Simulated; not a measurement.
# Work function of Ru(0001): what the settings cost and change

How far do functional and pseudopotentials move the work function of Ru(0001), and at what cost?

Method: plane-wave DFT, PBE, built-in PAW, in the first sound run; inputs show where later runs differ.

## Step 1: Set-up

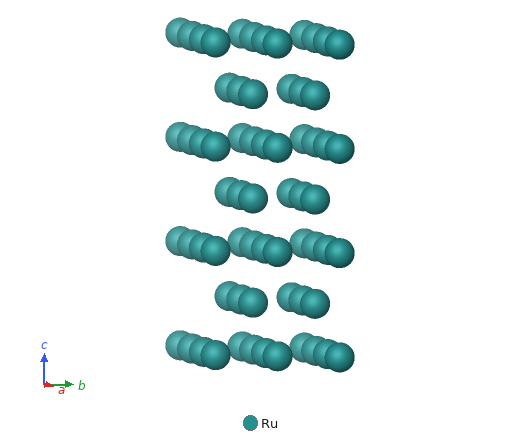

The starting structure, seen from the side, with the c axis up (ruthenium teal). 3×2×1 cells are drawn. Some periodic images of atoms are drawn too.

The cell holds 7 atoms: 7 Ru. Cell: a = 2.700 Å, b = 2.700 Å, c = 30.830 Å, α = 90.0°, β = 90.0°, γ = 60.0°. Vacuum lies along c.

## Step 2: Slab, setting PBE, built-in PAW (420 eV)

A work function rests on the faint tail of the density, so the SCF threshold is tight. PBE on the default files comes first; the next runs keep the geometry and change functional or files, each at the cutoff that its files recommend; a relaxation and, for heavy metals, spin-orbit coupling close the ladder.

The input, input.yaml:

```yaml
crystal:
  lattice:
    - [2.7, 0.0, 0.0]
    - [1.35, 2.3382685902, 0.0]
    - [0.0, 0.0, 30.8304]
  atoms:
    - { symbol: Ru, position: [0.0, 0.0, 0.2919196637] }
    - { symbol: Ru, position: [0.6666666667, 0.6666666667, 0.3612797758] }
    - { symbol: Ru, position: [0.0, 0.0, 0.4306398879] }
    - { symbol: Ru, position: [0.6666666667, 0.6666666667, 0.5] }
    - { symbol: Ru, position: [0.0, 0.0, 0.5693601121] }
    - { symbol: Ru, position: [0.6666666667, 0.6666666667, 0.6387202242] }
    - { symbol: Ru, position: [0.0, 0.0, 0.7080803363] }
kpoints:
  mp_grid: { grid: [17, 17, 1] }
hamiltonian:
  xc: pbe
scf:
  occupations: { method: fermi_dirac, width: 0.1 }
  convergence: { dr2_threshold: 1.0e-09 }
efield:
  axis: 3
  dipole_correction: true
  ramp_position: 0.97
  ramp_width: 0.06
output:
  write_potential: true
  write_density: true
  volumetric_format: npy
  elf: true
```

Command:

```bash
> dft run input.yaml --threads 4 --pin off --max-ram 6144MiB --backend cpu --events-out ev --progress --plain --runs-dir out
```

Numbers of over 12 decimals in the logs are rounded to 6 here.

Log:

```text
Engine: dft, aarch64-unknown-linux-gnu
Pseudopotentials: kind: paw
Pseudopotential: Ru, paw, valence charge 16, recommended cutoff 420 eV (normal), Ru.paw
Functional definition: PBE
  parameter kappa = 0.804
  parameter beta = 0.066725
  exchange = pbe_x(kappa = kappa, mu = beta*pi^2/3)
  correlation = pbe_c(beta = beta)
Crystal: 7 atoms, lattice volume = 194.642 Å³
Basis set: ecut = 420 eV, 3841 PW (Γ)
Bands: 68, of which v1, the nominal top of the filled ones, is band 56 counted from 1 (55 counted from 0)
Symmetry: 6 space group operations
k-points: 33 of 289 (time reversal used)
Non-local potential: Ru, projectors of the file, l = 0: 3, l = 1: 2, l = 2: 2, l = 3: 1
PAW form: soft (Blöchl's): semilocal exchange-correlation on the pseudo side does not see the compensation charge
PAW one-centre angular grid: Ru, 590 points (default); XC on 64 Gauss nodes
Initial density: superposition of atomic densities (neutral atoms: chi_scale 0, normalization atom), corrected by the library's trained network
Initial wavefunctions: pseudopotential atomic-orbital guess
Functional: x = pbe(κ = 0.804, μ = 0.219515), c = pbe(β = 0.066725)
SCF iter   1: F=—  HF=-41148.853689 eV  |F-HF|=—  |Δ(HF+E_count)|=         —  Δρ=1.33e-2  dr2=5.94e0  ethr=1.77e-3  p=0.000 e·Å  D=2.40e-13 V/Å  ΔV_dip=-0.00 eV  dr2_dipole=1.76e-7  V_vac-E_F(+/−)=4.64/4.64 eV  ⟨swp⟩=7.6  Hψ=9229  notcnv=0  defer=7
efield: sawtooth ramp at fractional position 0.9700 (set: `efield.ramp_position`, or a place that a band, a saddle search or an elastic batch's reference lends), width 0.0600; the density the first Hamiltonian is built on has a dipole p = 0.000 e·Å; the dipole correction subtracts the counter field D = 2.40e-13 V/Å, which shifts the + side's vacuum level by -0.00 eV against the − side's; the planar-averaged density in the ramp window peaks in size at 1.8e-6 e/Å³
preconditioner: auto → LDOS  [metal: Δε(μ)=0.011 eV  Ē_g=4.887 eV  σ=0.100 eV  W_gap=0.03  n_scr=24 (ndim 8)  ℏωp=19.9 eV  f_vac=0.474  D(μ)=7.77/eV (n_scr^D=32)  β→1.0]
SCF iter   2: F=—  HF=-41148.801158 eV  |F-HF|=—  |Δ(HF+E_count)|=   5.25e-2  Δρ=3.35e-3  dr2=2.81e-2  ethr=1.77e-3  p=0.000 e·Å  D=6.71e-6 V/Å  ΔV_dip=-0.00 eV  dr2_dipole=2.35e-7  V_vac-E_F(+/−)=4.97/4.97 eV  ⟨swp⟩=1.0  Hψ=2607  notcnv=0  defer=8
SCF iter   3: F=—  HF=-41148.797968 eV  |F-HF|=—  |Δ(HF+E_count)|=   3.19e-3  Δρ=1.48e-3  dr2=1.02e-2  ethr=2.51e-5  p=-0.000 e·Å  D=-1.05e-5 V/Å  ΔV_dip=0.00 eV  dr2_dipole=7.01e-11  V_vac-E_F(+/−)=5.04/5.04 eV  ⟨swp⟩=3.1  Hψ=4833  notcnv=0  defer=8
SCF iter   4: F=—  HF=-41148.797235 eV  |F-HF|=—  |Δ(HF+E_count)|=   7.34e-4  Δρ=2.82e-4  dr2=5.00e-4  ethr=9.10e-6  p=-0.000 e·Å  D=-1.76e-6 V/Å  ΔV_dip=0.00 eV  dr2_dipole=6.89e-9  V_vac-E_F(+/−)=5.04/5.04 eV  ⟨swp⟩=2.1  Hψ=3131  notcnv=0  defer=8
SCF iter   5: F=—  HF=-41148.797199 eV  |F-HF|=—  |Δ(HF+E_count)|=   3.53e-5  Δρ=8.21e-5  dr2=2.19e-5  ethr=4.46e-7  p=-0.000 e·Å  D=-1.42e-6 V/Å  ΔV_dip=0.00 eV  dr2_dipole=1.53e-9  V_vac-E_F(+/−)=5.05/5.05 eV  ⟨swp⟩=2.9  Hψ=4177  notcnv=0  defer=8
SCF iter   6: F=—  HF=-41148.797194 eV  |F-HF|=—  |Δ(HF+E_count)|=   5.08e-6  Δρ=3.16e-5  dr2=4.27e-6  ethr=1.96e-8  p=-0.000 e·Å  D=-3.37e-7 V/Å  ΔV_dip=0.00 eV  dr2_dipole=2.56e-10  V_vac-E_F(+/−)=5.06/5.06 eV  ⟨swp⟩=2.5  Hψ=3844  notcnv=0  defer=8
SCF iter   7: F=—  HF=-41148.797597 eV  |F-HF|=—  |Δ(HF+E_count)|=   4.03e-4  Δρ=1.63e-5  dr2=9.68e-7  ethr=3.81e-9  p=-0.000 e·Å  D=-9.05e-9 V/Å  ΔV_dip=0.00 eV  dr2_dipole=7.13e-12  V_vac-E_F(+/−)=5.06/5.06 eV  ⟨swp⟩=2.6  Hψ=3791  notcnv=0  defer=8
SCF iter   8: F=—  HF=-41148.797597 eV  |F-HF|=—  |Δ(HF+E_count)|=   2.24e-7  Δρ=4.71e-6  dr2=4.00e-8  ethr=8.64e-10  p=0.000 e·Å  D=2.76e-8 V/Å  ΔV_dip=-0.00 eV  dr2_dipole=2.25e-11  V_vac-E_F(+/−)=5.07/5.07 eV  ⟨swp⟩=2.4  Hψ=3642  notcnv=0  defer=8
SCF iter   9: F=—  HF=-41148.797598 eV  |F-HF|=—  |Δ(HF+E_count)|=   1.59e-7  Δρ=1.51e-6  dr2=5.27e-9  ethr=3.57e-11  p=-0.000 e·Å  D=-2.49e-8 V/Å  ΔV_dip=0.00 eV  dr2_dipole=1.16e-11  V_vac-E_F(+/−)=5.07/5.07 eV  ⟨swp⟩=3.2  Hψ=4759  notcnv=0  defer=8
SCF iter  10: F=-41148.797598 eV  HF=-41148.797598 eV  |F-HF|=1.14e-9  |Δ(HF+E_count)|=   1.10e-8  Δρ=4.29e-7  dr2=3.14e-10  ethr=1.00e-12  p=-0.000 e·Å  D=-2.30e-8 V/Å  ΔV_dip=0.00 eV  dr2_dipole=6.46e-13  V_vac-E_F(+/−)=5.07/5.07 eV  ⟨swp⟩=7.0  Hψ=6224  notcnv=0
SCF 1 converged in 10 iterations: F = -41148.797598 eV  dr2 = 3.14e-10
  greatest PAW one-centre occupation: 0.998 electrons in one spin orbital (limit 2), on the Ru atom at site 6 (counted from 0), in its partial waves of l = 0
WARN: The output density's exchange-correlation potential varies sharply where the density is thin. Do not read a vacuum level from v_tot or v_xc, or from such a field of the output density. On a cell that repeats whose density bears no net charge and no dipole along the vacuum's axis use v_es (v_loc + v_h of the components); under efield.dipole_correction with no amplitude use v_es + v_field, which holds any externa [...]
SCF converged after 10 iterations
Free energy (F): -41148.797598 eV
Harris-Foulkes:  -41148.797598 eV  (|F-HF|=1.14e-9)
Internal energy: -41148.547715 eV  (E = F + TS)
E sigma→0 (E₀):  -41148.672656 eV
Entropy (-TS):   -0.249883 eV (-35.698 meV/atom)
Fermi energy:    8.940636 eV
Dipole field:    D = -0.000001 V/Å  (p = -0.000001 e·Å, saw-weighted, corrected)
Work function:   Φ+ = 5.0667 eV   Φ− = 5.0667 eV
Levels:          The Fermi level and band energies are counted from a zero that moves with the ramp; work functions are not
--- Per-component energies (eV) ---
  E_band       = -1993.799572
  E_kinetic    = 3596.754404
  E_local      = -256349.227158  (includes V_loc(G=0)·N_el)
  E_nonlocal   = 2403.045631
  E_hartree    = 125789.644993
  E_xc         = -1331.380176
  E_vxc        = -1671.152677  (∫ρ·V_xc dr)
  E_paw        = -24225.627024  (= ΣΔE_a)
  E_vpaw       = -1552.512144  (= ΣTr[D̂ρ^β])
  E_aug_tail   = -0.001377  (compensation charges beyond the density's cutoff)
  E_efield     = 0.000000  (sawtooth field / dipole correction)
  E_vefield    = 0.000000  (∫n·V_field dr)
  E_ewald      = 108968.242993
  E_smearing   = -0.249883  (= −TS)
  E_closure    = -0.000000  (closes the sum)
  Σ components = -41148.797598   (vs F -41148.797598, Δ=0.00e0)
--- Band table (eV; the first three rows and the last of 33) ---
  k-point 0: bands = [... 52 lower, 7.0306, 7.2778, 7.8010, 7.8010, 8.3435, 8.3435, 8.5022, 8.9776, ... 8 higher]
  k-point 1: bands = [... 52 lower, 7.1232, 7.2898, 7.7152, 7.7512, 8.2428, 8.3021, 8.3053, 8.9456, ... 8 higher]
  k-point 2: bands = [... 52 lower, 7.1968, 7.3881, 7.3903, 7.6992, 7.8846, 8.0261, 8.2385, 8.4100, ... 8 higher]
  k-point 32: bands = [... 52 lower, 7.8319, 8.3678, 9.2163, 9.5593, 9.5611, 9.8905, 10.0267, 10.0559, ... 8 higher]
```

Wall time 37 s (4 threads of Arm Neoverse N1, shared host); peak memory 0.8 GiB; 2 min of CPU time.

Reading the cycles: dr2 is the Hartree energy of the density residual (eV), the measure of convergence; HF is the Harris–Foulkes estimate of the energy, which meets the free energy F at convergence.

Numbers from this step:

| Item | Value |
| --- | --- |
| energy at zero smearing | -41148.6727 eV |
| work function, upper face | 5.067 eV |

Running mean over 2.138 Å of the planar mean; the ramp of the sawtooth is left out. Table of electron's electrostatic potential energy less the Fermi level by z:

| z (Å) | electron's electrostatic potential energy less the Fermi level (eV) |
| --- | --- |
| 4 | 5.07 |
| 5 | 5.06 |
| 6 | 4.98 |
| 7 | 3.95 |
| 8 | -6.28 |
| 9 | -14.3 |
| 10 | -14.7 |
| 11 | -14.8 |
| 12 | -14.9 |
| 13 | -14.8 |
| 14 | -14.8 |
| 15 | -14.8 |
| 16 | -14.8 |
| 17 | -14.8 |
| 18 | -14.8 |
| 19 | -14.9 |
| 20 | -14.8 |
| 21 | -14.6 |
| 22 | -14.0 |
| 23 | -3.67 |
| 24 | 4.34 |
| 25 | 5.01 |
| 26 | 5.06 |
| 27 | 5.07 |

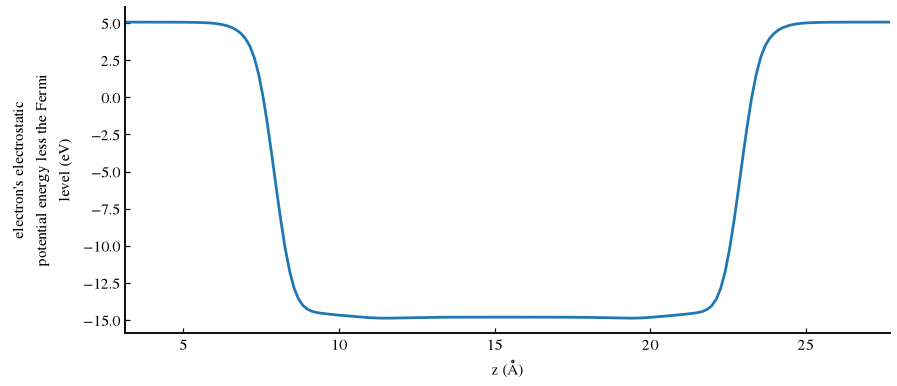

Electron's electrostatic potential energy less the Fermi level against z.

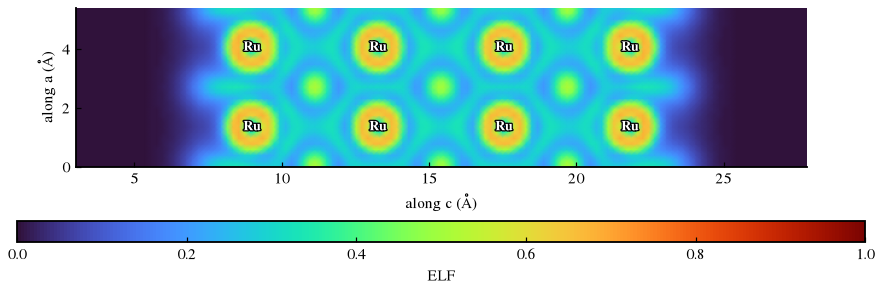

ELF in the ca plane at fractional y = 0.000, with atoms of Ru within 0.2 Å of it. It is the smooth field of the valence electrons, not physical close to the nuclei. The map starts off the cell's origin, so that atoms lie inside it. The far vacuum is left out of the map.

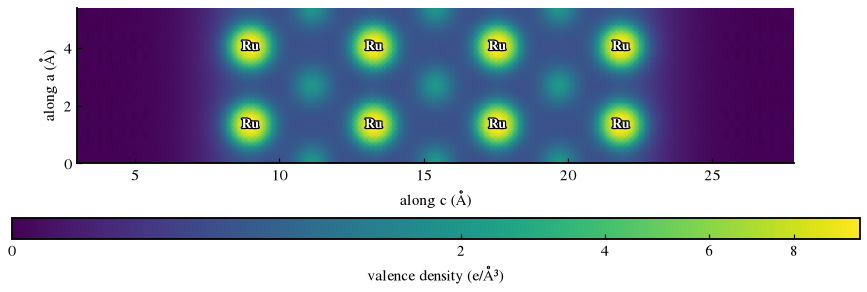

Valence density in the ca plane at fractional y = 0.000, with atoms of Ru within 0.2 Å of it. It is the smooth field of the valence electrons, not physical close to the nuclei. The map starts off the cell's origin, so that atoms lie inside it. The colour scale is stretched toward low values. The far vacuum is left out of the map.

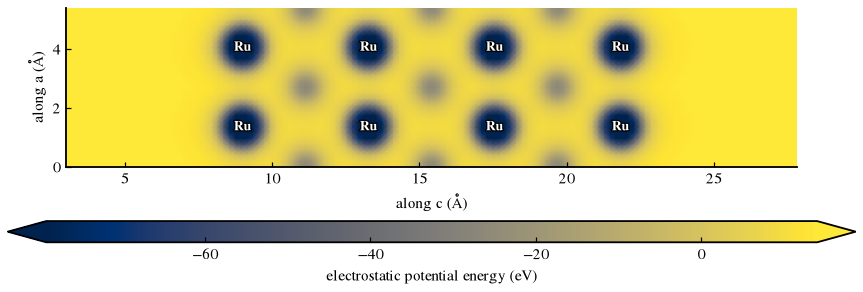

Electrostatic potential energy in the ca plane at fractional y = 0.000, with atoms of Ru within 0.2 Å of it. With pseudopotentials it is smooth inside the atoms' cores, unlike the true potential. The map starts off the cell's origin, so that atoms lie inside it. The far vacuum is left out of the map.

The work function is 5.067 eV.

## Step 3: Slab

This step: plane-wave DFT, LDA, built-in PAW.

Changes to input.yaml since step 2:

```diff
@@ -16,3 +16,3 @@
 hamiltonian:
-  xc: pbe
+  xc: lda
 scf:
@@ -29,2 +29 @@
   volumetric_format: npy
-  elf: true
```

Log:

```text
[...]
Crystal: 7 atoms, lattice volume = 194.642 Å³
Basis set: ecut = 420 eV, 3841 PW (Γ)
Bands: 68, of which v1, the nominal top of the filled ones, is band 56 counted from 1 (55 counted from 0)
Symmetry: 6 space group operations
k-points: 33 of 289 (time reversal used)
[...]
k-point 0: bands = [... 52 lower, 6.6828, 6.9159, 7.4611, 7.4611, 8.0068, 8.0068, 8.1430, 8.6469, ... 8 higher]
  k-point 1: bands = [... 52 lower, 6.7760, 6.9323, 7.3748, 7.4107, 7.8908, 7.9653, 7.9683, 8.6147, ... 8 higher]
  k-point 2: bands = [... 52 lower, 6.8448, 7.0448, 7.0471, 7.3568, 7.5399, 7.6886, 7.9006, 8.0734, ... 8 higher]
  k-point 32: bands = [... 52 lower, 7.4910, 8.0333, 8.8867, 9.2215, 9.2230, 9.5596, 9.7018, 9.7288, ... 8 higher]
[key lines of the parts left out:]
SCF converged after 10 iterations
Free energy (F): -40305.414711 eV
Fermi energy:    8.603317 eV
Dipole field:    D = -0.000002 V/Å  (p = -0.000003 e·Å, saw-weighted, corrected)
Work function:   Φ+ = 5.4277 eV   Φ− = 5.4276 eV
```

Wall time 36 s (4 threads); peak memory 0.79 GiB.

The work function is 5.428 eV, +0.361 eV from the run “PBE, built-in PAW (420 eV)”, at 1.0 times its CPU time.

## Step 4: Slab

This step: plane-wave DFT, PBEsol, built-in PAW.

Changes to input.yaml since step 3:

```diff
@@ -16,3 +16,3 @@
 hamiltonian:
-  xc: lda
+  xc: pbesol
 scf:
```

Log:

```text
[...]
Crystal: 7 atoms, lattice volume = 194.642 Å³
Basis set: ecut = 420 eV, 3841 PW (Γ)
Bands: 68, of which v1, the nominal top of the filled ones, is band 56 counted from 1 (55 counted from 0)
Symmetry: 6 space group operations
k-points: 33 of 289 (time reversal used)
[...]
k-point 0: bands = [... 52 lower, 6.8847, 7.1060, 7.6620, 7.6620, 8.2069, 8.2069, 8.3299, 8.8452, ... 8 higher]
  k-point 1: bands = [... 52 lower, 6.9778, 7.1252, 7.5745, 7.6116, 8.0788, 8.1637, 8.1683, 8.8130, ... 8 higher]
  k-point 2: bands = [... 52 lower, 7.0393, 7.2407, 7.2462, 7.5579, 7.7312, 7.8819, 8.1006, 8.2637, ... 8 higher]
  k-point 32: bands = [... 52 lower, 7.6883, 8.2297, 9.0827, 9.4237, 9.4253, 9.7589, 9.8983, 9.9264, ... 8 higher]
[key lines of the parts left out:]
SCF converged after 11 iterations
Free energy (F): -40713.132398 eV
Fermi energy:    8.800278 eV
Dipole field:    D = -0.000000 V/Å  (p = -0.000000 e·Å, saw-weighted, corrected)
Work function:   Φ+ = 5.2002 eV   Φ− = 5.2002 eV
```

Elapsed: 37 s, on 4 threads; peak memory 0.8 GiB.

The work function is 5.200 eV, +0.133 eV from the run “PBE, built-in PAW (420 eV)”, at 1.0 times its CPU time.

## Step 5: Slab

This step: plane-wave DFT, RPBE, built-in PAW.

Changes to input.yaml since step 4:

```diff
@@ -16,3 +16,3 @@
 hamiltonian:
-  xc: pbesol
+  xc: rpbe
 scf:
```

Log:

```text
[...]
Crystal: 7 atoms, lattice volume = 194.642 Å³
Basis set: ecut = 420 eV, 3841 PW (Γ)
Bands: 68, of which v1, the nominal top of the filled ones, is band 56 counted from 1 (55 counted from 0)
Symmetry: 6 space group operations
k-points: 33 of 289 (time reversal used)
[...]
k-point 0: bands = [... 52 lower, 7.1585, 7.4186, 7.9268, 7.9268, 8.4677, 8.4677, 8.6458, 9.0999, ... 8 higher]
  k-point 1: bands = [... 52 lower, 7.2510, 7.4269, 7.8411, 7.8772, 8.3804, 8.4267, 8.4296, 9.0680, ... 8 higher]
  k-point 2: bands = [... 52 lower, 7.3295, 7.5146, 7.5177, 7.8257, 8.0163, 8.1535, 8.3631, 8.5389, ... 8 higher]
  k-point 32: bands = [... 52 lower, 7.9586, 8.4918, 9.3384, 9.6844, 9.6863, 10.0131, 10.1477, 10.1773, ... 8 higher]
[key lines of the parts left out:]
SCF converged after 10 iterations
Free energy (F): -41199.975783 eV
Fermi energy:    9.066500 eV
Dipole field:    D = -0.000001 V/Å  (p = -0.000001 e·Å, saw-weighted, corrected)
Work function:   Φ+ = 4.8957 eV   Φ− = 4.8956 eV
```

Run time: 36 s. Hardware: 4 threads; peak memory 0.8 GiB.

The work function is 4.896 eV, -0.171 eV from the run “PBE, built-in PAW (420 eV)”, at 0.98 times its CPU time.

## Step 6: Run

This step: plane-wave DFT, r2SCAN, built-in PAW.

Changes to input.yaml since step 5:

```diff
@@ -16,3 +16,3 @@
 hamiltonian:
-  xc: rpbe
+  xc: r2scan
 scf:
```

Log:

```text
[...]
Crystal: 7 atoms, lattice volume = 194.642 Å³
Basis set: ecut = 500 eV, 4853 PW (Γ), exchange–correlation on 80×80×900 points (64 copies of the dense FFT grid, shifted against one another)
Bands: 68, of which v1, the nominal top of the filled ones, is band 56 counted from 1 (55 counted from 0)
Symmetry: 6 space group operations
[...]
k-point 0: bands = [... 52 lower, 6.8778, 7.1590, 7.6726, 7.6726, 8.2377, 8.2377, 8.4301, 8.8933, ... 8 higher]
  k-point 1: bands = [... 52 lower, 6.9742, 7.1641, 7.5830, 7.6217, 8.1522, 8.1941, 8.1985, 8.8604, ... 8 higher]
  k-point 2: bands = [... 52 lower, 7.0574, 7.2402, 7.2520, 7.5709, 7.7686, 7.9064, 8.1306, 8.3113, ... 8 higher]
  k-point 32: bands = [... 52 lower, 7.7045, 8.2632, 9.1536, 9.5424, 9.5455, 9.8646, 9.9938, 10.0270, ... 8 higher]
[key lines of the parts left out:]
SCF converged after 11 iterations
Free energy (F): -41232.725706 eV
Fermi energy:    8.868151 eV
Dipole field:    D = -0.000000 V/Å  (p = -0.000000 e·Å, saw-weighted, corrected)
Work function:   Φ+ = 5.0796 eV   Φ− = 5.0796 eV
```

The job ended after 73 s (4 threads; peak memory 1.2 GiB; 4 min of CPU time).

The work function is 5.080 eV, +0.013 eV from the run “PBE, built-in PAW (420 eV)”, at 2.0 times its CPU time.

## Step 7: Slab

This step: plane-wave DFT, PBE, JTH PAW.

Changes to input.yaml since step 6:

```diff
@@ -16,3 +16,4 @@
 hamiltonian:
-  xc: r2scan
+  xc: pbe
+  pseudopotentials: { kind: paw, source: jth }
 scf:
```

Log:

```text
[...]
k-point 0: bands = [... 52 lower, 7.2439, 7.5113, 8.0134, 8.0134, 8.5554, 8.5554, 8.7450, 9.1887, ... 8 higher]
  k-point 1: bands = [... 52 lower, 7.3366, 7.5196, 7.9285, 7.9636, 8.4792, 8.5154, 8.5172, 9.1567, ... 8 higher]
  k-point 2: bands = [... 52 lower, 7.4229, 7.6039, 7.6076, 7.9119, 8.1121, 8.2448, 8.4505, 8.6350, ... 8 higher]
  k-point 32: bands = [... 52 lower, 8.0483, 8.5795, 9.4258, 9.7690, 9.7709, 10.0979, 10.2331, 10.2622, ... 8 higher]
[key lines of the parts left out:]
SCF converged after 11 iterations
Free energy (F): -41110.024065 eV
Fermi energy:    9.156503 eV
Dipole field:    D = -0.000000 V/Å  (p = -0.000000 e·Å, saw-weighted, corrected)
Work function:   Φ+ = 5.0537 eV   Φ− = 5.0537 eV
```

It took 5.1 min on 4 threads; peak memory 5.2 GiB; 18 min of CPU time.

The work function is 5.054 eV, -0.013 eV from the run “PBE, built-in PAW (420 eV)”, at 9.5 times its CPU time.

## Step 8: Run

This step: plane-wave DFT, PBE, norm-conserving.

Changes to input.yaml since step 7:

```diff
@@ -17,3 +17,3 @@
   xc: pbe
-  pseudopotentials: { kind: paw, source: jth }
+  pseudopotentials: { kind: nc }
 scf:
```

Log:

```text
[...]
Crystal: 7 atoms, lattice volume = 194.642 Å³
Basis set: ecut = 1142.878222 eV, 17167 PW (Γ)
Bands: 68, of which v1, the nominal top of the filled ones, is band 56 counted from 1 (55 counted from 0)
Symmetry: 6 space group operations
k-points: 33 of 289 (time reversal used)
[...]
k-point 0: bands = [... 52 lower, 7.1166, 7.3589, 7.8871, 7.8871, 8.4294, 8.4294, 8.5828, 9.0637, ... 8 higher]
  k-point 1: bands = [... 52 lower, 7.2092, 7.3722, 7.8010, 7.8372, 8.3246, 8.3878, 8.3911, 9.0317, ... 8 higher]
  k-point 2: bands = [... 52 lower, 7.2804, 7.4729, 7.4760, 7.7850, 7.9681, 8.1110, 8.3242, 8.4940, ... 8 higher]
  k-point 32: bands = [... 52 lower, 7.9168, 8.4532, 9.3018, 9.6438, 9.6455, 9.9755, 10.1125, 10.1411, ... 8 higher]
[key lines of the parts left out:]
SCF converged after 10 iterations
Free energy (F): -19252.012452 eV
Fermi energy:    9.025241 eV
Dipole field:    D = 0.000000 V/Å  (p = 0.000000 e·Å, saw-weighted, corrected)
Work function:   Φ+ = 5.0687 eV   Φ− = 5.0687 eV
```

The job ended after 2.8 min (4 threads; peak memory 2.5 GiB; 9.9 min of CPU time).

The work function is 5.069 eV, +0.002 eV from the run “PBE, built-in PAW (420 eV)”, at 5.1 times its CPU time.

(Part 1 of 2 ends here.)

[Logs are printed without paths, hosts, clocks, repeated set-up lines and the standing remarks that a program may print on its own settings, such as how far it seeks lower states.]

[Hosts, paths, dates, database ids (printed as entryN), source tags and the programs' standing remarks are cut or masked in the printed files.]

[Maps of the electrostatic potential energy from the program leave out the sawtooth potential of an applied field or a dipole correction, so their vacuum need not be flat; planar profiles and work functions include it.]
